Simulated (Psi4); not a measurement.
# Run report: AlO, excited-state calculation

The run: excited-state calculation of AlO (oxoaluminum), multiplicity 2. Method and program: TDDFT (BP86)/6-311G**, UKS (Psi4 1.11).

The geometry was optimised with BP86/6-311G**.

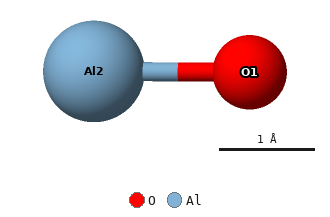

The structure as given in the input (ball-and-stick view, seen on its broad side; atoms are numbered from 1 in the order of the input). Sticks mark near contacts.

### Input file (calc.inp)
```python
memory 1.6 GB

molecule molecule1 {
  0 2
  O
  Al 1 R2

  R2 = 1.647962
  symmetry c1
}

set basis 6-311G**
set reference uks
set save_jk true

from psi4.driver.procrouting.response.scf_response import tdscf_excitations
result, w = energy('bp86', return_wfn=True)
states = tdscf_excitations(w, states=6, tda=False)
```

Hardware: 1 thread of Intel Xeon @ 2.50GHz (Skylake/Cascade Lake), 12 GiB of memory available, shared host.

Launched with:
```bash
psi4 -n 1 calc.inp calc.out
```

### Log
```
Psi4 1.11 release

   => Loading Basis Set <=

    Name: 6-311G**
    Role: ORBITAL
    Keyword: BASIS

         ---------------------------------------------------------
                                   SCF
                              UKS Reference
                        1 Threads,   1525 MiB Core
         ---------------------------------------------------------

  ==> Geometry <==

    Molecular point group: c1
    Full point group: C_inf_v

    Geometry (in Angstrom), charge = 0, multiplicity = 2:

       Center              X                  Y                   Z               Mass
    ------------   -----------------  -----------------  -----------------  -----------------
         O            0.000000000000     0.000000000000    -1.034625869292    15.994914619570
         AL           0.000000000000     0.000000000000     0.613336130708    26.981538530000

  Running in c1 symmetry.

  Rotational constants: A = ************  B =      0.61814  C =      0.61814 [cm^-1]
  Rotational constants: A = ************  B =  18531.25136  C =  18531.25136 [MHz]
  Nuclear repulsion =   33.395448383931182

  Charge       = 0
  Multiplicity = 2
  Electrons    = 21
  Nalpha       = 11
  Nbeta        = 10

  ==> Algorithm <==

  SCF Algorithm Type is DF.
  DIIS enabled.
  MOM disabled.
  Fractional occupation disabled.
  Guess Type is SAD.
  Energy threshold   = 1.00e-06
  Density threshold  = 1.00e-06
  Integral threshold = 1.00e-12

  ==> Primary Basis <==

  Basis Set: 6-311G**
    Blend: 6-311G**
    Number of shells: 20
    Number of basis functions: 44
    Number of Cartesian functions: 46
    Spherical Harmonics?: true
    Max angular momentum: 2

  ==> DFT Potential <==

   => LibXC <=

    Version 7.1.2

   => Composite Functional: BP86 <=

    BP86 GGA Exchange-Correlation Functional

    Deriv               =              1
    GGA                 =           TRUE
    Meta                =          FALSE

    Exchange Hybrid     =          FALSE
    MP2 Hybrid          =          FALSE

   => Exchange Functionals <=

    1.0000     XC_GGA_X_B88

   => Correlation Functionals <=

    1.0000     XC_GGA_C_P86

   => LibXC Density Thresholds  <==

    XC_GGA_C_P86:  1.00E-15
    XC_GGA_X_B88:  1.00E-15

   => Molecular Quadrature <=

    Radial Scheme          =       TREUTLER
    Pruning Scheme         =           NONE
    Nuclear Scheme         =       TREUTLER

    Blocking Scheme        =         OCTREE
    BS radius alpha        =              1
    Pruning alpha          =              1
    Radial Points          =             75
    Spherical Points       =            302
    Total Points           =          43814
    Total Blocks           =            406
    Max Points             =            256
    Max Functions          =             44
    Weights Tolerance      =       1.00E-15

   => Loading Basis Set <=

    Name: (6-311G** AUX)
    Role: JKFIT
    Keyword: DF_BASIS_SCF

  ==> Integral Setup <==

  DFHelper Memory: AOs need 0.004 GiB; user supplied 1.071 GiB.
  SCF_SUBTYPE=INCORE selected. In-core MEM_DF algorithm will be used.
  Using in-core AOs.

  ==> MemDFJK: Density-Fitted J/K Matrices <==

    J tasked:                   Yes
    K tasked:                    No
    wK tasked:                   No
    Memory [MiB]:              1097
    Algorithm:                 Core
    Schwarz Cutoff:           1E-12
    Mask sparsity (%):       0.5165
    Fitting Condition:        1E-10

   => Auxiliary Basis Set <=

  Basis Set: (6-311G** AUX)
    Blend: CC-PVTZ-JKFIT
    Number of shells: 62
    Number of basis functions: 200
    Number of Cartesian functions: 241
    Spherical Harmonics?: true
    Max angular momentum: 4

  Cached 100.0% of DFT collocation blocks in 0.046 [GiB].

  Minimum eigenvalue in the overlap matrix is 2.4525244370E-02.
  Reciprocal condition number of the overlap matrix is 6.9406760241E-03.
    Using symmetric orthogonalization.

  ==> Pre-Iterations <==

  SCF Guess: Superposition of Atomic Densities via on-the-fly atomic UHF (no occupation information).

   -------------------------
    Irrep   Nso     Nmo
   -------------------------
     A         44      44
   -------------------------
    Total      44      44
   -------------------------

  ==> Iterations <==

                           Total Energy        Delta E     RMS |[F,P]|

   @DF-UKS iter SAD:  -317.12698125157686   -3.17127e+02   0.00000e+00
   @DF-UKS iter   1:  -317.14601465926717   -1.90334e-02   2.46079e-02 DIIS/ADIIS
   @DF-UKS iter   2:  -309.53616132665883    7.60985e+00   5.46784e-02 DIIS/ADIIS
   @DF-UKS iter   3:  -317.62262291290779   -8.08646e+00   7.58735e-03 DIIS/ADIIS
   @DF-UKS iter   4:  -317.52669326230819    9.59297e-02   1.14363e-02 DIIS/ADIIS
   @DF-UKS iter   5:  -317.59786423869770   -7.11710e-02   7.74963e-03 DIIS/ADIIS
   @DF-UKS iter   6:  -317.65939862097412   -6.15344e-02   2.27196e-04 DIIS/ADIIS
   @DF-UKS iter   7:  -317.65945941263362   -6.07917e-05   5.72313e-05 DIIS
   @DF-UKS iter   8:  -317.65946910380234   -9.69117e-06   2.73604e-05 DIIS
   @DF-UKS iter   9:  -317.65947075140275   -1.64760e-06   4.63760e-06 DIIS
   @DF-UKS iter  10:  -317.65947081002633   -5.86236e-08   1.12658e-06 DIIS
   @DF-UKS iter  11:  -317.65947081000007    2.62617e-11   1.21209e-06 DIIS
   @DF-UKS iter  12:  -317.65947081136301   -1.36293e-09   1.61281e-07 DIIS
  Energy and wave function converged.

  ==> Post-Iterations <==

   Electrons on quadrature grid:
      Nalpha   =   11.0000015434 ; deviation = 1.543e-06
      Nbeta    =   10.0000013675 ; deviation = 1.367e-06
      Ntotal   =   21.0000029108 ; deviation = 2.911e-06

   @Spin Contamination Metric:   3.644935630E-03
   @S^2 Expected:                7.500000000E-01
   @S^2 Observed:                7.536449356E-01
   @S   Expected:                5.000000000E-01
   @S   Observed:                5.000000000E-01

    Orbital Energies [Eh]
    ---------------------

    Alpha Occupied:

       1A    -55.432456     2A    -18.731667     3A     -3.960400
       4A     -2.563769     5A     -2.563769     6A     -2.561706
       7A     -0.805179     8A     -0.331515     9A     -0.245129
      10A     -0.245129    11A     -0.243283

    Alpha Virtual:

      12A     -0.077610    13A     -0.077610    14A      0.004425
      15A      0.090176    16A      0.090176    17A      0.093918
      18A      0.189580    19A      0.404405    20A      0.404405
      21A      0.461173    22A      0.461173    23A      0.587129
      24A      0.608439    25A      0.608439    26A      0.719577
      27A      0.829073    28A      0.829073    29A      0.876628
      30A      1.261923    31A      2.771317    32A      2.771343
      33A      2.835649    34A      2.835649    35A      3.188745
      36A      3.989490    37A      4.694280    38A      4.694280
      39A      4.767370    40A      7.694143    41A      7.694143
      42A      7.935563    43A     49.360720    44A    119.334959

    Beta Occupied:

       1A    -55.430579     2A    -18.722546     3A     -3.958039
       4A     -2.561899     5A     -2.561899     6A     -2.556916
       7A     -0.783301     8A     -0.297052     9A     -0.237409
      10A     -0.237409

    Beta Virtual:

      11A     -0.196876    12A     -0.057006    13A     -0.057006
      14A      0.016582    15A      0.098475    16A      0.098475
      17A      0.114767    18A      0.205349    19A      0.423081
      20A      0.423082    21A      0.484448    22A      0.484448
      23A      0.617812    24A      0.622498    25A      0.622498
      26A      0.738868    27A      0.837053    28A      0.837053
      29A      0.908864    30A      1.276998    31A      2.775989
      32A      2.776015    33A      2.866185    34A      2.866185
      35A      3.224794    36A      3.998576    37A      4.703748
      38A      4.703748    39A      4.815885    40A      7.697381
      41A      7.697381    42A      7.942333    43A     49.372313
      44A    119.337425

    Final Occupation by Irrep:
              A
    DOCC [    10 ]
    SOCC [     1 ]
    NA   [    11 ]
    NB   [    10 ]

  @DF-UKS Final Energy:  -317.65947081136301

   => Energetics <=

    Nuclear Repulsion Energy =             33.3954483839311820
    One-Electron Energy =                -507.6662020847733174
    Two-Electron Energy =                 183.8354242652540620
    DFT Exchange-Correlation Energy =     -27.2241413757749129
    Empirical Dispersion Energy =           0.0000000000000000
    VV10 Nonlocal Energy =                  0.0000000000000000
    Total Energy =                       -317.6594708113630077

  UHF NO Occupations:
  HONO-2 :    9  A 1.9999268
  HONO-1 :   10  A 1.9983761
  HONO-0 :   11  A 1.0000000
  LUNO+0 :   12  A 0.0016239
  LUNO+1 :   13  A 0.0000732
  LUNO+2 :   14  A 0.0000732
  LUNO+3 :   15  A 0.0000522

Computation Completed

Properties will be evaluated at   0.000000,   0.000000,   0.000000 [a0]

Properties computed using the SCF density matrix

 Multipole Moments:

 ------------------------------------------------------------------------------------
     Multipole            Electronic (a.u.)      Nuclear  (a.u.)        Total (a.u.)
 ------------------------------------------------------------------------------------

 L = 1.  Multiply by 2.5417464519 to convert [e a0] to [Debye]
 Dipole X            :         -0.0000000            0.0000000           -0.0000000
 Dipole Y            :         -0.0000000            0.0000000           -0.0000000
 Dipole Z            :          2.0243980           -0.5737913            1.4506067
 Magnitude           :                                                    1.4506067

 ------------------------------------------------------------------------------------

	total time  =          2 seconds =       0.03 minutes

******************************************************************************************
**********                               WARNING                                **********
**********       The names of excited state variables changed between 1.5       **********
**********     and 1.6. For a quick solution, remove the symmetry specifier     **********
**********   from the variable name. For full details, see 'Notes on Psivars'   **********
**********                        in the documentation.                         **********
******************************************************************************************

         ---------------------------------------------------------
                         TDSCF excitation energies
         ---------------------------------------------------------

  ==> Options <==

     Residual threshold  : 1.0000e-04
     Initial guess       : denominators
     Reference           : UHF
     Solver type         : RPA (Hamiltonian)

  ==> Requested Excitations <==

      6 singlet states with A symmetry

  ==> Seeking the lowest 6 singlet states with A symmetry

                        Generalized Hamiltonian Solver

  ==> Options <==

    Max number of iterations        = 60
    Eigenvector tolerance           = 1.0000e-04
    Max number of expansion vectors = 1200

  => Iterations <=
                              Max[D[value]]     Max[|R|]   # vectors
  HamiltonianSolver iter   1:   1.55778e-01  1.05736e-01     24
  HamiltonianSolver iter   2:   4.55722e-03  4.17584e-02     30
  HamiltonianSolver iter   3:   2.29934e-04  8.97083e-03     42
  HamiltonianSolver iter   4:   1.05210e-05  1.53398e-03     54
  HamiltonianSolver iter   5:   2.34409e-07  3.05520e-04     66
  HamiltonianSolver iter   6:   7.64456e-09  6.69888e-05     74      Converged

******************************************************************************************
**********                               WARNING                                **********
**********  Length-gauge rotatory strengths are **NOT** gauge-origin invariant  **********
******************************************************************************************

                                    Excitation Energy         Total Energy        Oscillator Strength             Rotatory Strength
     #   Sym: GS->ES (Trans)        au              eV              au          au (length)    au (velocity)    au (length)    au (velocity)
    ---- -------------------- --------------- --------------- --------------- --------------- --------------- --------------- ---------------
     1        A->A (1 A)       0.03519         0.95760        -317.62428       0.0025          0.0000          0.0000         -0.0000
     2        A->A (1 A)       0.03519         0.95760        -317.62428       0.0025          0.0000         -0.0000          0.0000
     3        A->A (1 A)       0.10527         2.86459        -317.55420       0.0355          0.0438         -0.0000         -0.0000
     4        A->A (1 A)       0.14584         3.96857        -317.51363       0.0027          0.0034          0.0000          0.0000
     5        A->A (1 A)       0.15382         4.18552        -317.50566       0.0000          0.0000         -0.0000         -0.0000
     6        A->A (1 A)       0.15382         4.18552        -317.50566       0.0000          0.0000          0.0000          0.0000

Contributing excitations and de-excitations
Only contributions with abs(coeff) > 1.00e-01 will be printed:

Excited State    1 (1 A):   0.03519 au   1294.75 nm f = 0.0025
Alpha orbitals:
  Sums of squares: Xssq =  5.127772e-03; Yssq =  3.088188e-03; Xssq - Yssq =  2.039584e-03
Beta orbitals:
  Sums of squares: Xssq =  1.003571e+00; Yssq =  5.610796e-03; Xssq - Yssq =  9.979604e-01
      9a (b) ->  11a (b)    0.959199 (92.006%)
     10a (b) ->  11a (b)   -0.287144 ( 8.245%)

Excited State    2 (1 A):   0.03519 au   1294.75 nm f = 0.0025
Alpha orbitals:
  Sums of squares: Xssq =  5.127764e-03; Yssq =  3.088183e-03; Xssq - Yssq =  2.039581e-03
Beta orbitals:
  Sums of squares: Xssq =  1.003571e+00; Yssq =  5.610801e-03; Xssq - Yssq =  9.979604e-01
      9a (b) ->  11a (b)    0.287144 ( 8.245%)
     10a (b) ->  11a (b)    0.959199 (92.006%)

Excited State    3 (1 A):   0.10527 au   432.82 nm f = 0.0355
Alpha orbitals:
  Sums of squares: Xssq =  1.954403e-01; Yssq =  1.315251e-02; Xssq - Yssq =  1.822878e-01
      9a (a) ->  13a (a)    0.292902 ( 8.579%)
     10a (a) ->  12a (a)   -0.292902 ( 8.579%)
Beta orbitals:
  Sums of squares: Xssq =  8.184885e-01; Yssq =  7.763269e-04; Xssq - Yssq =  8.177122e-01
      8a (b) ->  11a (b)    0.903211 (81.579%)

Excited State    4 (1 A):   0.14584 au   312.42 nm f = 0.0027
Alpha orbitals:
  Sums of squares: Xssq =  4.206354e-01; Yssq =  3.255462e-03; Xssq - Yssq =  4.173800e-01
      9a (a) ->  12a (a)    0.107629 ( 1.158%)
      9a (a) ->  13a (a)   -0.441575 (19.499%)
     10a (a) ->  12a (a)    0.441575 (19.499%)
     10a (a) ->  13a (a)    0.107629 ( 1.158%)
Beta orbitals:
  Sums of squares: Xssq =  5.920055e-01; Yssq =  9.385478e-03; Xssq - Yssq =  5.826200e-01
      8a (b) ->  11a (b)    0.255897 ( 6.548%)
      9a (b) ->  13a (b)   -0.507004 (25.705%)
     10a (b) ->  12a (b)   -0.507004 (25.705%)

Excited State    5 (1 A):   0.15382 au   296.22 nm f = 0.0000
Alpha orbitals:
  Sums of squares: Xssq =  7.110501e-01; Yssq =  1.683761e-03; Xssq - Yssq =  7.093664e-01
      9a (a) ->  13a (a)   -0.594927 (35.394%)
     10a (a) ->  12a (a)   -0.594927 (35.394%)
Beta orbitals:
  Sums of squares: Xssq =  2.929676e-01; Yssq =  2.333954e-03; Xssq - Yssq =  2.906336e-01
      9a (b) ->  13a (b)   -0.378622 (14.335%)
     10a (b) ->  12a (b)    0.378622 (14.335%)

Excited State    6 (1 A):   0.15382 au   296.22 nm f = 0.0000
Alpha orbitals:
  Sums of squares: Xssq =  7.110559e-01; Yssq =  1.683761e-03; Xssq - Yssq =  7.093721e-01
      9a (a) ->  12a (a)    0.594930 (35.394%)
     10a (a) ->  13a (a)   -0.594930 (35.394%)
Beta orbitals:
  Sums of squares: Xssq =  2.929618e-01; Yssq =  2.333905e-03; Xssq - Yssq =  2.906279e-01
      9a (b) ->  12a (b)   -0.378618 (14.335%)
     10a (b) ->  13a (b)   -0.378618 (14.335%)

******************************************************************************************
**********                               WARNING                                **********
**********       The names of excited state variables changed between 1.5       **********
**********     and 1.6. For a quick solution, remove the symmetry specifier     **********
**********   from the variable name. For full details, see 'Notes on Psivars'   **********
**********                        in the documentation.                         **********
******************************************************************************************

    Psi4 run time: 0:00:08.26
```

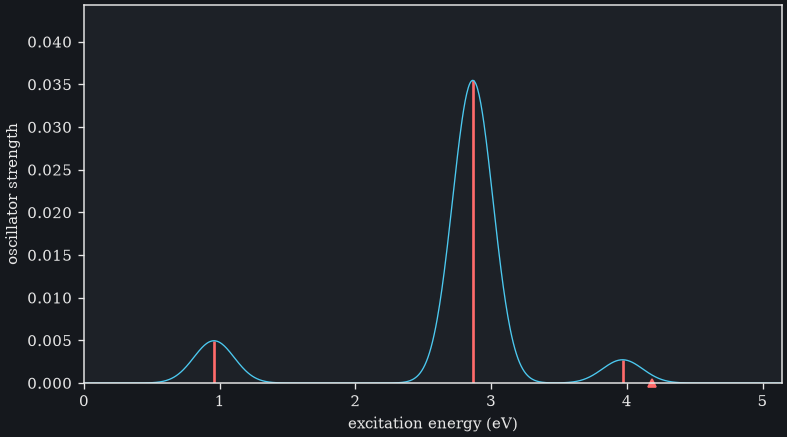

Computed excitations as sticks (degenerate states added up, dark ones marked on the axis), with a Gaussian envelope of 0.35 eV full width at half maximum, scaled to the tallest. Of the 6 states the lowest lies at 0.96 eV (f = 0.002); the strongest line is at 2.86 eV, or 433 nm (f = 0.035).

### Summary

| quantity | value |
| --- | --- |
| outcome | converged |
| total energy | −317.659471 hartree |
| basis functions | 44 |
| ⟨S²⟩ | 0.754 |
| dipole moment | 3.69 D |
| lowest excitation | 0.96 eV |
| wall time | 9.9 s |
| peak memory | 0.25 GiB |
